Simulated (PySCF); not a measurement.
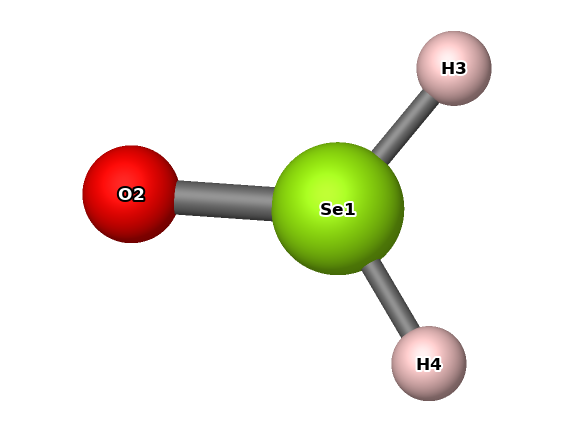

The thickness of each stick grows with its Mayer bond order. The computed geometry is a stationary point of PBE0/def2-TZVP, a saddle point of order 1. Level of theory: PBE0/def2-TZVP (PySCF 2.14.0).

List the Mayer bond orders of Se1–O2, Se1–H3 (one bond of each equivalent set).

```
  bond  Mayer order  length (Å)
Se1–O2         1.50       1.671
Se1–H3         0.82       1.458
```

This isn't the lowest structure that the search found: a singlet minimum of Cs symmetry lies 190 kJ/mol lower at the level of the geometry.

Cost: one of the runs behind this, made with PySCF (4 atoms in its input), took 15 s of wall time on 4 threads (processor not recorded).
